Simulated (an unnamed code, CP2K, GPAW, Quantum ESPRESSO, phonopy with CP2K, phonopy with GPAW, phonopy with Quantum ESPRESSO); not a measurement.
**BaBe (Pm-3m): zone-centre modes from displaced atoms**

Wanted: relaxed cell and Γ modes of BaBe (Pm-3m), from more than one program.

Method: DFT PBE, scalar-relativistic, plane waves, PAW (first level), in the unnamed code.

The structure was built from a prototype and need not be the compound's stable phase.

## Step 1: The starting structure

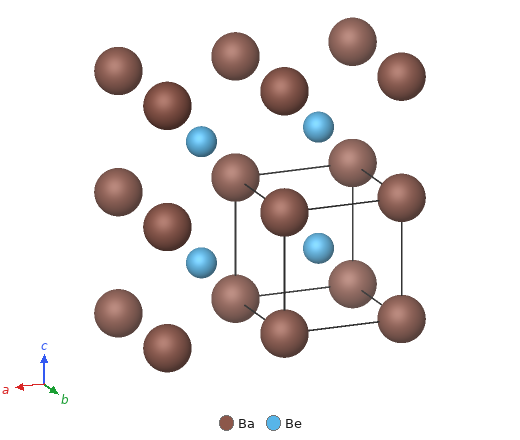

The cell as given, from a free direction (barium brown, beryllium blue). 2×1×2 cells are drawn. Some periodic images of atoms are drawn too.

## Step 2: A first look

A cheap run with smearing and empty bands tells whether the crystal has a gap, which sets the smearing width and the k meshes later on.

File input.yaml:

```yaml
crystal:
  lattice:
    - [4.07062084, 0.0, 0.0]
    - [0.0, 4.07062084, 0.0]
    - [0.0, 0.0, 4.07062084]
  atoms:
    - { symbol: Ba, position: [0.0, 0.0, 0.0] }
    - { symbol: Be, position: [0.5, 0.5, 0.5] }
kpoints:
  mp_grid: { grid: [4, 4, 4] }
hamiltonian:
  xc: pbe
scf:
  occupations: { method: gaussian, width: 0.1 }
output:
  forces: true
  stress: true
  eigenvalues: true
```

Launch:

```bash
> dft run input.yaml --threads 2 --pin off --max-ram 5120MiB --backend cpu --events-out ev --progress --plain --runs-dir out
```

Numbers of over 12 decimals in the logs are rounded to 6 here.

The log of the run:

```text
Engine: dft, aarch64-unknown-linux-gnu
Pseudopotentials: kind: paw
Pseudopotential: Ba, paw, valence charge 10, recommended cutoff 420 eV (normal), Ba.paw
Pseudopotential: Be, paw, valence charge 2, recommended cutoff 420 eV (normal), Be.paw
Functional definition: PBE
  parameter kappa = 0.804
  parameter beta = 0.066725
  exchange = pbe_x(kappa = kappa, mu = beta*pi^2/3)
  correlation = pbe_c(beta = beta)
Crystal: 2 atoms, lattice volume = 67.450 Å³
Basis set: ecut = 420 eV, 1357 PW (Γ), exchange–correlation on 60×60×60 points (8 copies of the dense FFT grid, shifted against one another)
Bands: 10, of which v1, the nominal top of the filled ones, is band 6 counted from 1 (5 counted from 0)
Symmetry: 48 space group operations
Space group: Pm-3m (ITA 221), of the structure as read, at distance tolerance 4.1e-5 Å
k-points: 10 of 64
Non-local potential: Ba, projectors of the file, l = 0: 3, l = 1: 2, l = 2: 2, l = 3: 2
[...]
E_smearing   = -0.011022  (= −TS)
  E_closure    = -0.000000  (closes the sum)
  Σ components = -6041.032238   (vs F -6041.032238, Δ=0.00e0)
--- Forces (eV/Å), atoms counted from 1 ---
  atom   1  Ba    -0.00000000    -0.00000000     0.00000000
  atom   2  Be     0.00000000     0.00000000     0.00000000
  max |Σ_I F_I| component: 1.07e-31 eV/Å
--- Stress (GPa, compression-positive) ---
       -2.387541       0.000000       0.000000
        0.000000      -2.387541      -0.000000
        0.000000       0.000000      -2.387541
  P = ⅓ Tr σ = -2.3875 GPa (-23.875 kbar)
--- Band table (eV; the first three rows and the last of 10) ---
  k-point 0: bands = ["-22.0779", "-7.0351", "-7.0351", "-7.0351", "1.6625", "6.7284", "6.7284", "8.8002", "8.8002", "8.8002"]
  k-point 1: bands = ["-22.0560", "-7.3565", "-7.0039", "-7.0039", "2.3642", "6.0538", "7.0467", "8.0543", "8.0543", "9.2954"]
  k-point 2: bands = ["-22.0338", "-7.6493", "-6.9723", "-6.9723", "3.7661", "4.3025", "7.4784", "7.5038", "7.5038", "10.9277"]
  k-point 9: bands = ["-21.9501", "-7.4465", "-7.4465", "-7.4465", "4.8681", "4.8681", "4.8681", "5.2623", "11.7397", "11.7397"]
[key lines of the parts left out:]
SCF converged after 6 iterations
Free energy (F): -6041.032238 eV
Fermi energy:    5.968957 eV
```

The job ended after 0.39 s (2 threads of Arm Neoverse V2, shared host; peak memory 0.41 GiB).

Worked out from the results:

```
pressure          : -2.388 GPa
volume per atom   : 33.73 Å³
gap on the k-mesh : 0 eV
```

No gap opens on this mesh, so smearing is kept; the start stands at -2.4 GPa.

## Step 3: Relaxation

Harmonic phonons need atoms free of forces, and the cell at zero pressure is wanted, so the reference level first brings cell and atoms to rest.

input.yaml, the sections that differ from step 2:

```yaml
kpoints:
  mp_grid: { grid: [10, 10, 10] }
output:
  forces: true
  stress: true
  eigenvalues: true
  write_density: true
  write_potential: true
  elf: true
  volumetric_format: npy
relax:
  adjacent_minimum: "off"
  f_tol: 0.005
  max_steps: 80
  cell: { stress_tol: 0.05 }
# crystal, hamiltonian, scf: as in step 2
```

The log of the run:

```text
[...]
Crystal: 2 atoms, lattice volume = 67.450 Å³
Basis set: ecut = 420 eV, 1357 PW (Γ), exchange–correlation on 60×60×60 points (8 copies of the dense FFT grid, shifted against one another)
Bands: 10, of which v1, the nominal top of the filled ones, is band 6 counted from 1 (5 counted from 0)
Symmetry: 48 space group operations
[...]
k-points: 56 of 1000
[...]
SCF iter   1: F=—  HF=-6041.045070 eV  |F-HF|=—  |Δ(HF+E_count)|=         —  Δρ=9.95e-4  dr2=3.39e-4  ethr=1.77e-3  ⟨swp⟩=7.2  Hψ=4843  notcnv=0
[...]
SCF iter   6: F=-6041.046124 eV  HF=-6041.046124 eV  |F-HF|=4.94e-9  |Δ(HF+E_count)|=   4.02e-7  Δρ=3.06e-6  dr2=9.18e-9  ethr=8.33e-10  ⟨swp⟩=7.9  Hψ=4577  notcnv=0
SCF 1 converged in 6 iterations: F = -6041.046124 eV  dr2 = 9.18e-9
[...]
relax step   1: F+E_penalty+E_count = -6041.04612375 eV  Δ(F+E_penalty+E_count) = +0.000e0 eV  max|allowed force component| = 5.095e-31 eV/Å  Δτ_max = 0.0000 Å  P = -1.816 GPa  Ω = 67.450 Å³  (6 SCF iters, dr2 threshold 1.00e-7 eV, accepted)
[...]
relax step   2: F+E_penalty+E_count = -6041.08163144 eV  Δ(F+E_penalty+E_count) = -3.551e-2 eV  max|allowed force component| = 7.396e-32 eV/Å  Δτ_max = 0.0000 Å  P = -0.466 GPa  Ω = 62.658 Å³  energy of the carried Pulay correction = +1.679e-4 eV  (4 SCF iters, dr2 threshold 2.00e-7 eV, accepted)
[...]
relax step   4: F+E_penalty+E_count = -6041.08362785 eV  Δ(F+E_penalty+E_count) = -3.028e-5 eV  max|allowed force component| = 7.396e-32 eV/Å  Δτ_max = 0.0000 Å  P = -0.002 GPa  Ω = 61.344 Å³  energy of the carried Pulay correction = +2.161e-4 eV  (4 SCF iters, dr2 threshold 1.12e-8 eV, accepted)
[...]
relax step   5: F+E_penalty+E_count = -6041.08346309 eV  Δ(F+E_penalty+E_count) = +1.648e-4 eV  max|allowed force component| = 1.274e-31 eV/Å  Δτ_max = 0.0000 Å  P = -0.005 GPa  Ω = 61.344 Å³  stress off target by 4.83e-3 GPa  SCF on the basis re-selected at this cell (its energy is not comparable with the rows above)  (6 SCF iters)
basis re-selected at this cell: Δ(F+E_penalty+E_count) = +1.648e-4 eV, ΔP = -0.003 GPa vs the last step (what re-selecting the basis moved, of the pressure what is left beyond the Pulay correction that the steps carried, after the strain that the cell walked since its last selection, with what the two solves' SCF thresholds leave and, on support functions, any second-order correction that the steps lacked; it is no measure of the basis error at this ecutwfc). The dense FFT grid was sized anew with the basis: this SCF ran on 27×27×27 points, the steps before it on 30×30×30, so part of this shift can come from that change (see relax.cell in the input reference). [rest of the remark cut]
SCF converged after 6 iterations
Free energy (F): -6041.083463 eV
[...]
Internal energy: -6041.073983 eV  (E = F + TS)
E sigma→0 (E₀):  -6041.078723 eV
Entropy (-TS):   -0.009480 eV (-4.740 meV/atom)
Fermi energy:    6.724134 eV
[...]
--- Stress (GPa, compression-positive) ---
       -0.004829      -0.000000       0.000000
       -0.000000      -0.004829      -0.000000
       -0.000000      -0.000000      -0.004829
  P = ⅓ Tr σ = -0.0048 GPa (-0.048 kbar)
--- Band table (eV; the first three rows and the last of 56) ---
[...]
--- Relaxed structure (4 steps of the walk, 4 accepted, 1 SCFs on fresh bases) ---
  F+E_penalty+E_count = -6041.08346309 eV   max|allowed force component| = 1.274e-31 eV/Å   (the final SCF, on the basis selected at the relaxed cell)
  cell:  # Å, volume = 61.3442 Å³
    - [3.943888, 0, 0]
    - [0, 3.943888, 0.0]
    - [0, 0.0, 3.943888]
  atoms:
    - { symbol: Ba, position: [0, 0, 0] }
    - { symbol: Be, position: [0.5, 0.5, 0.5] }
```

Wall time 6.5 s (2 threads); peak memory 0.5 GiB; 13 s of CPU time.

Relaxation path:

```
step  energy less that of the first step (eV)  largest force component (eV/Å)  pressure (GPa)  volume (Å³)
   1                                   0.0000                          0.0000           -1.82        67.45
   2                                  -0.0355                          0.0000           -0.47        62.66
   3                                  -0.0375                          0.0000            0.07        61.16
   4                                  -0.0375                          0.0000            0.00        61.34
  5*                                  -0.0373                          0.0000            0.00        61.34
```

Relaxation steps marked * repeat the geometry before them on a plane-wave basis chosen anew for their cell, so energy and pressure can jump there.

Forces are held to the 48 operations that the run works with; a distortion that breaks them can't arise in this run.

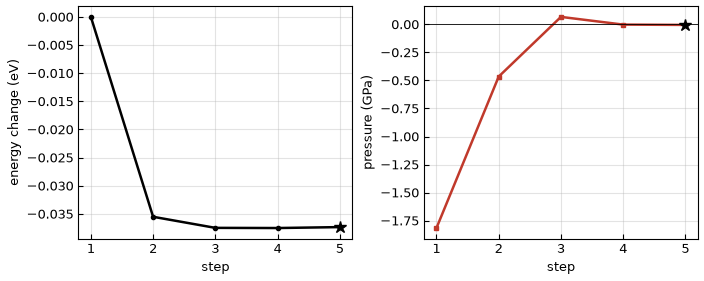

Energy and pressure along the relaxation. Stars mark steps on a basis chosen anew.

```
conventional cell, symmetrised  before  after  change
                         a (Å)   4.071  3.944  -3.1 %
                         b (Å)   4.071  3.944  -3.1 %
                         c (Å)   4.071  3.944  -3.1 %
              volume (Å³/atom)   33.73  30.67  -9.1 %
```

The relaxed structure:

```xyz
2
Lattice="3.9439 0.0000 0.0000 0.0000 3.9439 0.0000 0.0000 0.0000 3.9439" Properties=species:S:1:pos:R:3 pbc="T T T"
Ba    0.0000    0.0000    0.0000
Be    1.9719    1.9719    1.9719
```

Numbers from this step:

- pressure: -0.004829 GPa
- volume per atom: 30.67 Å³

## Step 4: Relaxing the cell and atoms

The search is taken up again from its last cell.

input.yaml, the sections that differ from step 3:

```yaml
crystal:
  lattice:
    - [3.9438881901, 0.0, 0.0]
    - [0.0, 3.9438881901, 0.0]
    - [0.0, 0.0, 3.9438881901]
  atoms:
    - { symbol: Ba, position: [0.0, 0.0, 0.0] }
    - { symbol: Be, position: [0.5, 0.5, 0.5] }
output:
  forces: true
  stress: true
  eigenvalues: true
# kpoints, hamiltonian, scf, relax: as in step 3
```

The log of the run:

```text
[...]
Crystal: 2 atoms, lattice volume = 61.344 Å³
Basis set: ecut = 420 eV, 1213 PW (Γ), exchange–correlation on 54×54×54 points (8 copies of the dense FFT grid, shifted against one another)
Bands: 10, of which v1, the nominal top of the filled ones, is band 6 counted from 1 (5 counted from 0)
Symmetry: 48 space group operations
[...]
k-points: 56 of 1000
[...]
SCF iter   1: F=—  HF=-6041.082975 eV  |F-HF|=—  |Δ(HF+E_count)|=         —  Δρ=1.00e-3  dr2=3.81e-4  ethr=1.77e-3  ⟨swp⟩=7.4  Hψ=4875  notcnv=0
[...]
SCF iter   6: F=-6041.083463 eV  HF=-6041.083463 eV  |F-HF|=3.62e-8  |Δ(HF+E_count)|=   3.33e-7  Δρ=6.69e-6  dr2=5.10e-8  ethr=8.33e-10  ⟨swp⟩=4.6  Hψ=3328  notcnv=0
SCF 1 converged in 6 iterations: F = -6041.083463 eV  dr2 = 5.10e-8
[...]
relax step   1: F+E_penalty+E_count = -6041.08346307 eV  Δ(F+E_penalty+E_count) = +0.000e0 eV  max|allowed force component| = 9.696e-31 eV/Å  Δτ_max = 0.0000 Å  P = -0.005 GPa  Ω = 61.344 Å³  (6 SCF iters, dr2 threshold 1.00e-7 eV, accepted)
[...]
SCF 2 converged in 5 iterations: F = -6041.083463 eV  dr2 = 1.84e-12
relax step   2: F+E_penalty+E_count = -6041.08346309 eV  Δ(F+E_penalty+E_count) = -1.722e-8 eV  max|allowed force component| = 1.446e-30 eV/Å  Δτ_max = 0.0000 Å  P = -0.005 GPa  Ω = 61.344 Å³  stress off target by 4.83e-3 GPa  SCF on the basis re-selected at this cell (its energy is not comparable with the rows above)  (5 SCF iters)
basis re-selected at this cell: Δ(F+E_penalty+E_count) = -1.722e-8 eV, ΔP = -0.000 GPa vs the last step (what re-selecting the basis moved, of the pressure what is left beyond the Pulay correction that the steps carried, after the strain that the cell walked since its last selection, with what the two solves' SCF thresholds leave and, on support functions, any second-order correction that the steps lacked; it is no m [...]
SCF converged after 5 iterations
Free energy (F): -6041.083463 eV
[...]
Internal energy: -6041.073983 eV  (E = F + TS)
E sigma→0 (E₀):  -6041.078723 eV
Entropy (-TS):   -0.009480 eV (-4.740 meV/atom)
Fermi energy:    6.724133 eV
[...]
--- Stress (GPa, compression-positive) ---
       -0.004830       0.000000      -0.000000
        0.000000      -0.004830       0.000000
        0.000000       0.000000      -0.004830
  P = ⅓ Tr σ = -0.0048 GPa (-0.048 kbar)
--- Band table (eV; the first three rows and the last of 56) ---
[...]
--- Relaxed structure (1 steps of the walk, 1 accepted, 1 SCFs on fresh bases) ---
[...]
cell:  # Å, volume = 61.3442 Å³
    - [3.9438881901, 0.0, 0.0]
    - [0.0, 3.9438881901, 0.0]
    - [0.0, 0.0, 3.9438881901]
  atoms:
    - { symbol: Ba, position: [0.0, 0.0, 0.0] }
    - { symbol: Be, position: [0.500000, 0.500000, 0.500000] }
```

Run time: 2.7 s. Hardware: 2 threads; peak memory 0.48 GiB.

Little changed from the start: no atom moved by 0.005 Å and no cell edge by 0.1 %.

Numbers from this step:

| Item | Value |
| --- | --- |
| pressure | -0.004830 GPa |

## Step 5: Tight relaxation

Linear response wants forces and stress near zero, so the relaxation is tightened. Mesh or smearing change with it, which can move the cell a little.

input.yaml, the sections that differ from step 4:

```yaml
scf:
  occupations: { method: methfessel_paxton, width: 0.15 }
relax:
  adjacent_minimum: "off"
  f_tol: 0.001
  max_steps: 60
  cell: { stress_tol: 0.01 }
# crystal, kpoints, hamiltonian, output: as in step 4
```

The log of the run:

```text
[...]
Crystal: 2 atoms, lattice volume = 61.344 Å³
Basis set: ecut = 420 eV, 1213 PW (Γ), exchange–correlation on 54×54×54 points (8 copies of the dense FFT grid, shifted against one another)
Bands: 10, of which v1, the nominal top of the filled ones, is band 6 counted from 1 (5 counted from 0)
Symmetry: 48 space group operations
[...]
k-points: 56 of 1000
[...]
SCF iter   1: F=—  HF=-6041.078317 eV  |F-HF|=—  |Δ(HF+E_count)|=         —  Δρ=1.00e-3  dr2=3.74e-4  ethr=1.77e-3  ⟨swp⟩=7.1  Hψ=4729  notcnv=0
[...]
SCF iter   6: F=-6041.078812 eV  HF=-6041.078812 eV  |F-HF|=3.80e-8  |Δ(HF+E_count)|=   3.39e-7  S|Δr|=    0.00e0  Δρ=6.85e-6  dr2=5.34e-8  ethr=8.33e-10  ⟨swp⟩=4.2  Hψ=3251  notcnv=0
SCF 1 converged in 6 iterations: F = -6041.078812 eV  dr2 = 5.34e-8
[...]
relax step   1: F+E_penalty+E_count = -6041.07881152 eV  Δ(F+E_penalty+E_count) = +0.000e0 eV  max|allowed force component| = 1.841e-30 eV/Å  Δτ_max = 0.0000 Å  P = -0.014 GPa  Ω = 61.344 Å³  (6 SCF iters, dr2 threshold 1.00e-7 eV, accepted)
[...]
relax step   2: F+E_penalty+E_count = -6041.07881448 eV  Δ(F+E_penalty+E_count) = -2.957e-6 eV  max|allowed force component| = 3.533e-31 eV/Å  Δτ_max = 0.0000 Å  P = -0.002 GPa  Ω = 61.311 Å³  energy of the carried Pulay correction = +1.227e-6 eV  (3 SCF iters, dr2 threshold 4.97e-10 eV, accepted)
[...]
relax step   3: F+E_penalty+E_count = -6041.07881424 eV  Δ(F+E_penalty+E_count) = +2.463e-7 eV  max|allowed force component| = 3.944e-31 eV/Å  Δτ_max = 0.0000 Å  P = -0.002 GPa  Ω = 61.311 Å³  stress off target by 1.96e-3 GPa  SCF on the basis re-selected at this cell (its energy is not comparable with the rows above)  (9 SCF iters)
[...]
SCF converged after 9 iterations
Stability not checked: this state was not tested for a lower state beside it, because cold or Methfessel-Paxton smearing, or corrected tetrahedra, fill the levels in a way that the test cannot read (fill_not_monotonic; see scf.lower_state_search)
Free energy (F): -6041.078814 eV
[...]
Internal energy: -6041.078246 eV  (E = F + TS)
E sigma→0 (E₀):  -6041.078672 eV
Entropy (-TS):   -0.000568 eV (-0.284 meV/atom)
Fermi energy:    6.722746 eV
[...]
--- Stress (GPa, compression-positive) ---
       -0.001959       0.000000      -0.000000
        0.000000      -0.001959      -0.000000
       -0.000000      -0.000000      -0.001959
  P = ⅓ Tr σ = -0.0020 GPa (-0.020 kbar)
--- Band table (eV; the first three rows and the last of 56) ---
[...]
--- Relaxed structure (2 steps of the walk, 2 accepted, 1 SCFs on fresh bases) ---
[...]
cell:  # Å, volume = 61.3106 Å³
    - [3.943168, 0, 0]
    - [0, 3.943168, 0]
    - [0, 0, 3.943168]
  atoms:
    - { symbol: Ba, position: [0, 0, 0] }
    - { symbol: Be, position: [0.500000, 0.500000, 0.500000] }
```

Elapsed: 3.7 s, on 2 threads; peak memory 0.48 GiB.

Little changed from the start: no atom moved by 0.005 Å and no cell edge by 0.1 %.

Worked out from the results:

- pressure: -0.001959 GPa
- volume per atom: 30.66 Å³

The pressure is down to 0.002 GPa, small enough for phonons.

## Step 6: Linear response in the unnamed code

Linear response needs no supercell and no finite shift, so it serves as the reference.

File input.yaml:

```yaml
crystal:
  lattice:
    - [3.9431678573, 0.0, 0.0]
    - [0.0, 3.9431678573, 0.0]
    - [0.0, 0.0, 3.9431678573]
  atoms:
    - { symbol: Ba, position: [0.0, 0.0, 0.0] }
    - { symbol: Be, position: [0.5, 0.5, 0.5] }
kpoints:
  mp_grid: { grid: [10, 10, 10] }
hamiltonian:
  xc: pbe
scf:
  occupations: { method: fermi_dirac, width: 0.1 }
output:
  eigenvalues: true
phonons:
  method: dfpt
```

The log of the run:

```text
[...]
Crystal: 2 atoms, lattice volume = 61.311 Å³
Basis set: ecut = 420 eV, 1213 PW (Γ), exchange–correlation on 54×54×54 points (8 copies of the dense FFT grid, shifted against one another)
Bands: 10, of which v1, the nominal top of the filled ones, is band 6 counted from 1 (5 counted from 0)
Symmetry: 48 space group operations
k-points: 126 of 1000 (irreducible under 8 space group operations, time reversal used)
[...]
SCF iter   1: F=—  HF=-6041.107230 eV  |F-HF|=—  |Δ(HF+E_count)|=         —  Δρ=1.01e-3  dr2=4.25e-4  ethr=1.77e-3  ⟨swp⟩=7.3  Hψ=10970  notcnv=0
[...]
SCF iter   9: F=-6041.107737 eV  HF=-6041.107737 eV  |F-HF|=7.28e-12  |Δ(HF+E_count)|=  1.01e-10  Δρ=8.18e-8  dr2=7.94e-12  ethr=1.00e-12  ⟨swp⟩=4.6  Hψ=6232  notcnv=0
SCF 1 converged in 9 iterations: F = -6041.107737 eV  dr2 = 7.94e-12
[...]
DFPT response loops at Γ: preconditioner auto → Kerker (q_TF=auto, 2.079 Å⁻¹) (partly filled bands, converged f_vac=0.000); β = 1.00, the filter's whole step (`scf.mixing.beta` (0.50) is not read by the response loops under this deck's `scf.mixing.preconditioner`; to damp them name `kerker` or `kerker_dos`, under which they read `scf.mixing.beta`, and type it under 1.00, their step now; both keys bind the ground state too); Broyden in place of MSR1
SCF converged after 9 iterations
Free energy (F): -6041.107737 eV
[...]
Internal energy: -6041.051936 eV  (E = F + TS)
E sigma→0 (E₀):  -6041.079836 eV
Entropy (-TS):   -0.055802 eV (-27.901 meV/atom)
Fermi energy:    6.769813 eV
[...]
--- Band table (eV; the first three rows and the last of 126) ---
[...]
--- Phonons (Γ-DFPT): 2 representative perturbations + reference, on 126 of 1000 k-points (Σ response iterations 6) ---
  k mesh reduced under 8 symmetry operations, with k and −k counted as one. Each operation leaves every solved perturbation unchanged. A smaller set is not used because it would not reduce the number of displacements times k-points to solve
  ASR residual: 5.396e-5 → 0.000e0 eV/Å²; symmetrization residual: 1.186e-7 eV/Å²
  ASR residual per site (eV/Å²): 2.61e-5 5.40e-5
  Γ frequencies (cm⁻¹): 0.00 0.00 0.00 247.78 247.78 247.78
  non-analytic LO–TO correction: not included (Born effective charges unavailable; polar crystals: no LO–TO splitting at Γ)
```

Wall time 9.3 s (2 threads); peak memory 0.69 GiB; 18 s of CPU time.

Numbers from this step:

* sum-rule residual before enforcement: 5.40e-5 eV/Å²
* highest optical zone-centre mode (no LO-TO term): 247.8 cm⁻¹
* lowest optical zone-centre mode: 247.8 cm⁻¹

No LO-TO term; unit eigenvectors of the mass-weighted matrix. The modes at Γ (shares of kinetic energy by element, %):

```
mode  frequency (cm⁻¹)  symmetry  Ba %  Be %
   1               0.0       T1u    94     6
   2               0.0       T1u    94     6
   3               0.0       T1u    94     6
   4             247.8       T1u     6    94
   5             247.8       T1u     6    94
   6             247.8       T1u     6    94
```

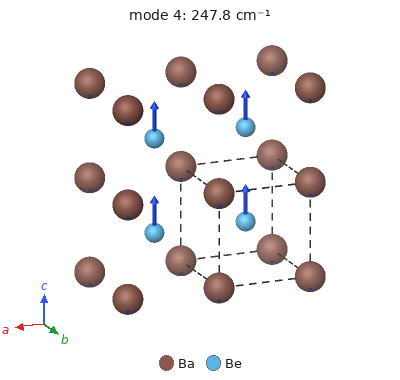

Displacement patterns of mode 4 at Γ; arrows are exaggerated. 2×1×2 cells are drawn. Some periodic images of atoms are drawn too.

The lowest optical mode at Γ lies at 248 cm⁻¹.

[end of part 1 of 3]

[Host names and launcher messages were left out of these logs when they were recorded.]

[Logs are printed without paths, hosts, clocks, repeated set-up lines and the standing remarks that a program may print on its own settings, such as how far it seeks lower states.]

[Hosts, paths, dates, database ids (printed as entryN), source tags and the programs' standing remarks are cut or masked in the printed files.]

[This study's Quantum ESPRESSO runs used version 7.5.]
